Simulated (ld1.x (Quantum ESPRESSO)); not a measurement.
# A PAW potential for Pb, from input to tests

Aim: build the potential from the settings below, then test how well it stands in for the atom: other configurations, scattering, ghost states and the plane-wave cutoff that it needs.

Method: ld1.x (Quantum ESPRESSO) 7.5, PBE, scalar-relativistic.

### Step 1. The atom and the settings

Typed settings, in words:

```json
{"element": "lead (Pb, Z = 82)", "type": "PAW", "frozen core": "[Kr] 4d10 4f14", "valence charge": "22", "reference configuration": "5s2 5p6 5d10 6s2 6p2", "partial waves": "5s (bound): rcut 1.10, rcutus 1.15 bohr; 6s (bound): rcut 1.10, rcutus 1.15 bohr; 5p (bound): rcut 1.25, rcutus 1.60 bohr; 6p (bound): rcut 1.25, rcutus 1.60 bohr; 5d (bound): rcut 1.85, rcutus 2.25 bohr; 5d channel at -0.6 Ry: rcut 1.85, rcutus 2.25 bohr", "local potential": "all-electron potential smoothed inside 1.15 bohr (lloc = -1)", "core correction": "Bessel-smoothed model core inside 0.60 bohr", "augmentation charge": "GAUSS, radius 0.80 bohr"}
```

The nodes and maxima of the atom's own shells, from an earlier all-electron run, set the scale for the radii.

All-electron outer shells of the reference configuration (PBE, scalar-relativistic, ld1.x):

```
shell  level (eV)  outermost node (bohr)  outermost maximum (bohr)
   4d     -402.09                   0.19                      0.39
   5s     -144.16                   0.45                      0.79
   4f     -132.89                      –                      0.35
   5p      -85.83                   0.49                      0.88
   5d      -21.18                   0.52                      1.07
   6s      -12.04                   1.01                      1.95
   6p       -3.50                   1.18                      2.67
```

### Step 2. Generation

Pb.in

```
 &input
   title='Pb', zed=82., rel=1, dft='PBE', iswitch=3,
   config='[Xe] 4f14 5d10 6s2 6p2',
   nld=3, rlderiv=2.45, eminld=-13.0, emaxld=5.0, deld=0.04
 /
 &inputp
   pseudotype=3, lpaw=.true., tm=.true., lloc=-1, rcloc=1.15,
   nlcc=.true., new_core_ps=.true., rcore=0.60,
   which_augfun='GAUSS', rmatch_augfun=0.80,
   file_pseudopw='Pb.UPF', file_wfcaegen='ae.wfc', file_wfcncgen='nc.wfc', file_beta='beta', file_chi='chi', file_wfcusgen='us.wfc'
 /
6
5S  1  0   2.00   0.00  1.10  1.15  0.0
6S  2  0   2.00   0.00  1.10  1.15  0.0
5P  2  1   6.00   0.00  1.25  1.60  0.0
6P  3  1   2.00   0.00  1.25  1.60  0.0
5D  3  2  10.00   0.00  1.85  2.25  0.0
5D  3  2   0.00  -0.60  1.85  2.25  0.0
 &test
   configts(1)='5s2 5p6 5d10 6s2 6p2'
 /
```

Run with:

```sh
$ ld1.x < Pb.in > Pb.out
```

What the program wrote to Pb.out (without the banner and most projector matrices):

```text
     Program LD1 v.7.5
     --------------------------- All-electron run ----------------------------

     Pb
     scalar relativistic calculation

     atomic number is 82.00
     dft =PBE   lsd =0 sic =0 latt =0  beta=0.20 tr2=1.0E-14
     Exchange-correlation= PBE
                           (   1   4   3   4   0   0   0)
     mesh =1281 r(mesh) =  98.81810 a.u. xmin = -7.00 dx = 0.01250
     1 Ry =  13.60569312 eV, c = 137.03599908

     n l     nl                  e(Ry)          e(Ha)          e(eV)
     1 0     1S 1( 2.00)     -6478.0679     -3239.0339    -88138.6038
     2 0     2S 1( 2.00)     -1158.6573      -579.3286    -15764.3356
     2 1     2P 1( 6.00)      -993.6451      -496.8225    -13519.2297
     3 0     3S 1( 2.00)      -278.1385      -139.0693     -3784.2672
     3 1     3P 1( 6.00)      -230.8358      -115.4179     -3140.6813
     4 0     4S 1( 2.00)       -62.9731       -31.4865      -856.7923
     4 1     4P 1( 6.00)       -47.4752       -23.7376      -645.9325
     3 2     3D 1(10.00)      -182.6494       -91.3247     -2485.0723
     5 0     5S 1( 2.00)       -10.5956        -5.2978      -144.1611
     5 1     5P 1( 6.00)        -6.3087        -3.1544       -85.8346
     4 2     4D 1(10.00)       -29.5533       -14.7766      -402.0927
     4 3     4F 1(14.00)        -9.7674        -4.8837      -132.8923
     5 2     5D 1(10.00)        -1.5565        -0.7782       -21.1771
     6 0     6S 1( 2.00)        -0.8849        -0.4425       -12.0398
     6 1     6P 1( 2.00)        -0.2571        -0.1285        -3.4974

     final scf error:  3.7E-15 reached in  31 iterations

     Etot =  -41763.824751 Ry,  -20881.912375 Ha, -568225.783204 eV

     Ekin =   47222.243069 Ry,   23611.121535 Ha,  642491.347777 eV
     Encl = -104292.783425 Ry,  -52146.391713 Ha,-1418975.606225 eV
     Eh   =   16079.498780 Ry,    8039.749390 Ha,  218772.725967 eV
     Exc  =    -772.783175 Ry,    -386.391587 Ha,  -10514.250723 eV

     normalization and overlap integrals

     s(1S/1S) =  1.000000  <r> =   0.0160  <r2> =    0.0004  r(max) =   0.0099
     s(2S/2S) =  1.000000  <r> =   0.0676  <r2> =    0.0054  r(max) =   0.0575
     s(2P/2P) =  1.000000  <r> =   0.0614  <r2> =    0.0046  r(max) =   0.0476
     s(3S/3S) =  1.000000  <r> =   0.1745  <r2> =    0.0348  r(max) =   0.1601
     s(3P/3P) =  1.000000  <r> =   0.1765  <r2> =    0.0361  r(max) =   0.1622
     s(4S/4S) =  1.000000  <r> =   0.3842  <r2> =    0.1665  r(max) =   0.3609
     s(4P/4P) =  1.000000  <r> =   0.4100  <r2> =    0.1909  r(max) =   0.3842
     s(3D/3D) =  1.000000  <r> =   0.1599  <r2> =    0.0299  r(max) =   0.1311
     s(5S/5S) =  1.000000  <r> =   0.8534  <r2> =    0.8160  r(max) =   0.7932
     s(5P/5P) =  1.000000  <r> =   0.9771  <r2> =    1.0769  r(max) =   0.8766
     s(4D/4D) =  1.000000  <r> =   0.4310  <r2> =    0.2143  r(max) =   0.3890
     s(4F/4F) =  1.000000  <r> =   0.4539  <r2> =    0.2467  r(max) =   0.3520
     s(5D/5D) =  1.000000  <r> =   1.3050  <r2> =    1.9863  r(max) =   1.0707
     s(6S/6S) =  1.000000  <r> =   2.3105  <r2> =    6.0709  r(max) =   1.9509
     s(6P/6P) =  1.000000  <r> =   3.3779  <r2> =   13.3649  r(max) =   2.6665

     ------------------------ End of All-electron run ------------------------

     --------------------- Generating PAW atomic setup --------------------

      Generating local potential from pseudized AE potential:
      Matching radius rcloc =   1.1500

      Local pseudo, rcloc= 1.154 Estimated cut-off energy=    18.91 Ry

      Computing core charge for nlcc:

       r > 0.60 : true rho core
      Core charge pseudized with two Bessel functions
      Integrated core pseudo-charge :  40.84
      Wfc-us  5S rcutus= 1.154  Estimated cut-off energy=    39.87 Ry
      Wfc-us  6S rcutus= 1.154  Estimated cut-off energy=    73.98 Ry
      Wfc-us  5P rcutus= 1.597  Estimated cut-off energy=    34.12 Ry
      Wfc-us  6P rcutus= 1.597  Estimated cut-off energy=    63.19 Ry
      Wfc-us  5D rcutus= 2.267  Estimated cut-off energy=    23.72 Ry
      Wfc-us  5D rcutus= 2.267  Estimated cut-off energy=    39.88 Ry

     Required augmentation: GAUSS   radius:    0.800000
     Message from routine us2paw:
     GAUSS augmentation functions are ususally harder than BESSEL; use BESSEL instead unless you have discontinuity in local potential

     Estimated PAW energy =-1116.613274 Ryd

     The PAW screened D coefficients
    37.73254    12.52152     0.00000     0.00000     0.00000     0.00000
    12.52152     4.28233     0.00000     0.00000     0.00000     0.00000
     0.00000     0.00000     3.62494     4.55890     0.00000     0.00000
     0.00000     0.00000     4.55890     2.77323     0.00000     0.00000
     0.00000     0.00000     0.00000     0.00000    -0.96875     0.37601
     0.00000     0.00000     0.00000     0.00000     0.37601     0.82611

     The PAW descreened D coefficients (US)
    -1.87195    -0.64807     0.00000     0.00000     0.00000     0.00000
    -0.64807    -0.14669     0.00000     0.00000     0.00000     0.00000
     0.00000     0.00000     9.73849    -4.57595     0.00000     0.00000
     0.00000     0.00000    -4.57595    -5.23590     0.00000     0.00000
     0.00000     0.00000     0.00000     0.00000    27.98119     4.91247
     0.00000     0.00000     0.00000     0.00000     4.91247   -11.64707

     ------------------- End of pseudopotential generation -------------------

     [... the all-electron block is printed once more ...]


     Computing logarithmic derivative in   2.45850
     Computing logarithmic derivative in   2.45850
     Computing the partial wave expansion
     R is outside the sphere for l=    0 j= 0.00
     R is outside the sphere for l=    0 j= 0.00
     R is outside the sphere for l=    1 j= 0.00
     R is outside the sphere for l=    1 j= 0.00
     R is outside the sphere for l=    2 j= 0.00
     R is outside the sphere for l=    2 j= 0.00

     ---------------------- Testing the pseudopotential ----------------------

     Pb
     scalar relativistic calculation

     atomic number is 82.00   valence charge is 22.00
     dft = SLA  PW   PBX  PBC   lsd =0 sic =0 latt =0  beta=0.20 tr2=1.0E-14
     mesh =1281 r(mesh) =  98.81810 xmin = -7.00 dx = 0.01250

     n l     nl             e AE (Ry)        e PS (Ry)    De AE-PS (Ry)
     1 0     5S   1( 2.00)      -10.59565      -10.59546       -0.00019
     2 1     5P   1( 6.00)       -6.30873       -6.30844       -0.00029
     3 2     5D   1(10.00)       -1.55649       -1.55618       -0.00030
     2 0     6S   1( 2.00)       -0.88491       -0.88482       -0.00009
     3 1     6P   1( 2.00)       -0.25706       -0.25707        0.00001

     eps = 3.4E-15  iter = 27

     Etot =  -41763.824751 Ry,  -20881.912375 Ha, -568225.783204 eV
     Etotps = -1116.613180 Ry,    -558.306590 Ha,  -15192.296270 eV

     Ekin =     626.366114 Ry,     313.183057 Ha,    8522.145131 eV
     Encl =   -1291.186556 Ry,    -645.593278 Ha,  -17567.488043 eV
     Ehrt =     320.993625 Ry,     160.496813 Ha,    4367.340762 eV
     Ecxc =    -772.786364 Ry,    -386.393182 Ha,  -10514.294120 eV
     (Ecc =    -233.052257 Ry,    -116.526129 Ha,   -3170.837496 eV)

     ---------------------- End of pseudopotential test ----------------------
```

Wall time 2.1 s (1 thread of Neoverse-V2, shared host). This counts the later configuration tests of the new file too.

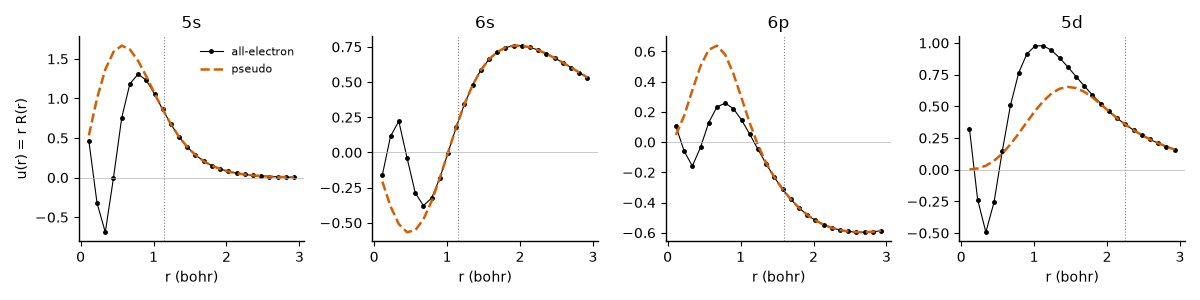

All-electron and pseudo partial waves (5s, 6s, 6p, 5d), with the matching radii dotted. The curves join 26 sampled radii, too few to resolve the innermost nodes.

### Step 3. Transferability test

Pb.test.in

```
 &input
   title='Pb', zed=82., rel=1, dft='PBE', iswitch=2,
   config='[Xe] 4f14 5d10 6s2 6p2'
 /
 &test
   file_pseudo='Pb.UPF', nconf=8,
   configts(1)='5s2 5p6 5d10 6s2 6p2',
   configts(2)='5s2 5p6 5d10 6s2 6p1',
   configts(3)='5s2 5p6 5d10 6s2 6p0',
   configts(4)='5s2 5p6 5d10 6s1 6p0',
   configts(5)='5s2 5p6 5d10 6s1 6p3',
   configts(6)='5s2 5p6 5d10 6s2 6p1.5',
   configts(7)='5s2 5p6 5d10 6s0 6p4',
   configts(8)='5s2 5p5 5d10 6s2 6p2'
 /
```

Run with:

```sh
$ ld1.x < Pb.test.in > Pb.test.out
```

Pb.test.out, the pseudopotential blocks:

```text
     ---------------------- Testing the pseudopotential ----------------------

     Pb
     scalar relativistic calculation

     atomic number is 82.00   valence charge is 22.00
     dft =SLA  PW   PBX  PBC   lsd =0 sic =0 latt =0  beta=0.20 tr2=1.0E-14
     mesh =1281 r(mesh) =  98.81810 xmin = -7.00 dx = 0.01250

     n l     nl             e AE (Ry)        e PS (Ry)    De AE-PS (Ry)
     1 0     5S   1( 2.00)      -10.59565      -10.59546       -0.00019
     2 1     5P   1( 6.00)       -6.30873       -6.30844       -0.00029
     3 2     5D   1(10.00)       -1.55649       -1.55618       -0.00030
     2 0     6S   1( 2.00)       -0.88491       -0.88482       -0.00009
     3 1     6P   1( 2.00)       -0.25706       -0.25707        0.00001

     eps = 8.3E-15  iter = 31

     Etot =  -41763.824751 Ry,  -20881.912375 Ha, -568225.783202 eV
     Etotps = -1116.613176 Ry,    -558.306588 Ha,  -15192.296217 eV

     Ekin =     626.366148 Ry,     313.183074 Ha,    8522.145588 eV
     Encl =   -1291.186583 Ry,    -645.593291 Ha,  -17567.488411 eV
     Ehrt =     320.993624 Ry,     160.496812 Ha,    4367.340740 eV
     Ecxc =    -772.786365 Ry,    -386.393183 Ha,  -10514.294134 eV
     (Ecc =    -233.052257 Ry,    -116.526129 Ha,   -3170.837496 eV)

     ---------------------- End of pseudopotential test ----------------------

     ---------------------- Testing the pseudopotential ----------------------

     Pb
     [...]
     n l     nl             e AE (Ry)        e PS (Ry)    De AE-PS (Ry)
     1 0     5S   1( 2.00)      -11.16161      -11.16183        0.00022
     2 1     5P   1( 6.00)       -6.87500       -6.87851        0.00351
     3 2     5D   1(10.00)       -2.12059       -2.12601        0.00542  !
     2 0     6S   1( 2.00)       -1.41319       -1.41358        0.00039
     3 1     6P   1( 1.00)       -0.72442       -0.72298       -0.00144

     eps = 3.2E-15  iter = 22

     Etot =  -41763.341467 Ry,  -20881.670733 Ha, -568219.207784 eV
     Etotps = -1116.130225 Ry,    -558.065113 Ha,  -15185.725329 eV
     dEtot_ae =       0.483284 Ry
     dEtot_ps =       0.482951 Ry,   Delta E=       0.000333 Ry

     [...]
     ---------------------- End of pseudopotential test ----------------------

     ---------------------- Testing the pseudopotential ----------------------

     Pb
     [...]
     n l     nl             e AE (Ry)        e PS (Ry)    De AE-PS (Ry)
     1 0     5S   1( 2.00)      -11.82838      -11.82803       -0.00035
     2 1     5P   1( 6.00)       -7.54184       -7.54860        0.00676  !
     3 2     5D   1(10.00)       -2.78165       -2.79221        0.01056  !
     2 0     6S   1( 2.00)       -2.01698       -2.01713        0.00014
     3 1     6P   1( 0.00)       -1.26226       -1.25738       -0.00489

     eps = 7.9E-16  iter = 27

     Etot =  -41762.353306 Ry,  -20881.176653 Ha, -568205.763176 eV
     Etotps = -1115.144621 Ry,    -557.572311 Ha,  -15172.315503 eV
     dEtot_ae =       1.471445 Ry
     dEtot_ps =       1.468555 Ry,   Delta E=       0.002889 Ry

     [...]
     ---------------------- End of pseudopotential test ----------------------

     ---------------------- Testing the pseudopotential ----------------------

     Pb
     [...]
     n l     nl             e AE (Ry)        e PS (Ry)    De AE-PS (Ry)
     1 0     5S   1( 2.00)      -12.70221      -12.70374        0.00153
     2 1     5P   1( 6.00)       -8.41389       -8.42062        0.00673  !
     3 2     5D   1(10.00)       -3.63340       -3.63875        0.00535  !
     2 0     6S   1( 1.00)       -2.75538       -2.75507       -0.00031
     3 1     6P   1( 0.00)       -1.91770       -1.91274       -0.00496

     eps = 5.9E-16  iter = 21

     Etot =  -41759.971226 Ry,  -20879.985613 Ha, -568173.353323 eV
     Etotps = -1112.761639 Ry,    -556.380819 Ha,  -15139.893373 eV
     dEtot_ae =       3.853525 Ry
     dEtot_ps =       3.851538 Ry,   Delta E=       0.001987 Ry

     [...]
     ---------------------- End of pseudopotential test ----------------------

     ---------------------- Testing the pseudopotential ----------------------

     Pb
     [...]
     n l     nl             e AE (Ry)        e PS (Ry)    De AE-PS (Ry)
     1 0     5S   1( 2.00)      -10.72995      -10.72190       -0.00805  !
     2 1     5P   1( 6.00)       -6.44254       -6.42387       -0.01866  !
     3 2     5D   1(10.00)       -1.68117       -1.65554       -0.02563  !
     2 0     6S   1( 1.00)       -0.96606       -0.96130       -0.00475
     3 1     6P   1( 3.00)       -0.31000       -0.31147        0.00146

     eps = 8.6E-15  iter = 32

     Etot =  -41763.182638 Ry,  -20881.591319 Ha, -568217.046807 eV
     Etotps = -1115.973506 Ry,    -557.986753 Ha,  -15183.593050 eV
     dEtot_ae =       0.642113 Ry
     dEtot_ps =       0.639671 Ry,   Delta E=       0.002442 Ry

     [...]
     ---------------------- End of pseudopotential test ----------------------

     ---------------------- Testing the pseudopotential ----------------------

     Pb
     [...]
     n l     nl             e AE (Ry)        e PS (Ry)    De AE-PS (Ry)
     1 0     5S   1( 2.00)      -10.86350      -10.86365        0.00015
     2 1     5P   1( 6.00)       -6.57675       -6.57830        0.00155
     3 2     5D   1(10.00)       -1.82380       -1.82621        0.00241
     2 0     6S   1( 2.00)       -1.13725       -1.13748        0.00024
     3 1     6P   1( 1.50)       -0.47991       -0.47947       -0.00045

     eps = 9.3E-15  iter = 17

     Etot =  -41763.641607 Ry,  -20881.820804 Ha, -568223.291409 eV
     Etotps = -1116.430048 Ry,    -558.215024 Ha,  -15189.804621 eV
     dEtot_ae =       0.183143 Ry
     dEtot_ps =       0.183129 Ry,   Delta E=       0.000015 Ry

     [...]
     ---------------------- End of pseudopotential test ----------------------
```

2 tests gave no usable energy difference (5s2 5p6 5d10 6s0 6p4; 5s2 5p5 5d10 6s2 6p2); the test run stopped with "negative rho".

The tests as a table, with energies relative to 5s2 5p6 5d10 6s2 6p2.

```csv
valence configuration,charge,ΔE all-electron (eV),error AE − PS (meV)
5s2 5p6 5d10 6s2 6p1,+1,6.575,+4.5
5s2 5p6 5d10 6s2 6p0,+2,20.020,+39
5s2 5p6 5d10 6s1 6p0,+3,52.430,+27
5s2 5p6 5d10 6s1 6p3,0,8.736,+33
5s2 5p6 5d10 6s2 6p1.5,+0.5,2.492,+0.2
```

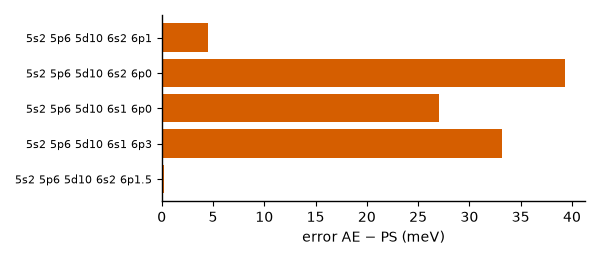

Error of the potential in each test configuration.

### Step 4. Scattering by logarithmic derivatives

Taken from the files of the generation run. The phase is arctan(r·u′/u) with u = r·R, unwrapped, with energies in Ry. A pole is an energy at which the radial function vanishes at the test radius. The pseudo phase is shifted by a multiple of π to meet the all-electron one at the reference energy. Levels narrower than the energy grid can be missing from the poles. Left out: p, d, where the overlap operator is not positive , so their phases aren't trusted. The last column is the largest difference on the grid between −1 and +1 Ry.

| channel | radius (bohr) | reference (Ry) | poles AE | poles PS | window around the reference with phases within 0.05 rad (Ry) | largest difference near zero (rad) |
| --- | --- | --- | --- | --- | --- | --- |
| s | 2.46 | -0.88 | -10.58, 0.92 | -10.58, 0.92 | below 4.5 | 0.000 |

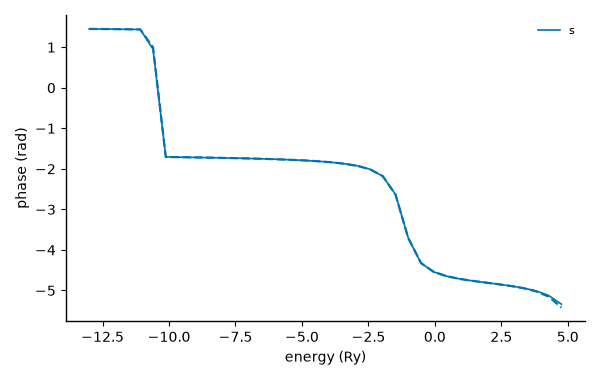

Phases by channel: all-electron solid, pseudo dashed.

### Step 5. Cutoff and ghost test in a Bessel basis

A separate test, outside the generator: the pseudo-atom's Hamiltonian at the reference potential is diagonalised in spherical Bessel functions j_l(qr) that vanish at 20 bohr, with q² up to the cutoff.

No cutoffs are read. The overlap operator is not positive in p, d (lowest eigenvalue -4.535), so the test is not defined there. The ghost test is not conclusive.

### Step 6. What came out

| quantity | value |
| --- | --- |
| cutoffs | not determined |
| bound ghosts | not determined |
| largest test error (AE − PS) | +39 meV, for 5s2 5p6 5d10 6s2 6p0 (2 tests unsolved) |
| largest phase difference near zero energy, channels read | 0.000 rad |
| lowest eigenvalue of the overlap (Bessel basis) | -4.535 (d) |

What this shows: The overlap operator is not positive definite in p, d, so a plane-wave run would break down once the basis is large enough. The worst unpolarised test, 5s2 5p6 5d10 6s2 6p0, is off by 39 meV on 20.0 eV; by total energies transferability rates as fair where solved. The test run broke off, so later configurations gave nothing; the verdict rests on few tests. No cutoffs are read. Ghosts could not be judged. Near zero energy the phases of the channels with partial waves that could be evaluated agree within 0.001 rad. Note that the frozen 4f shell (-133 eV) lies hardly deeper, if at all, than the valence 5s shell (-144 eV). These are tests on the free atom; a crystal test is still owed.
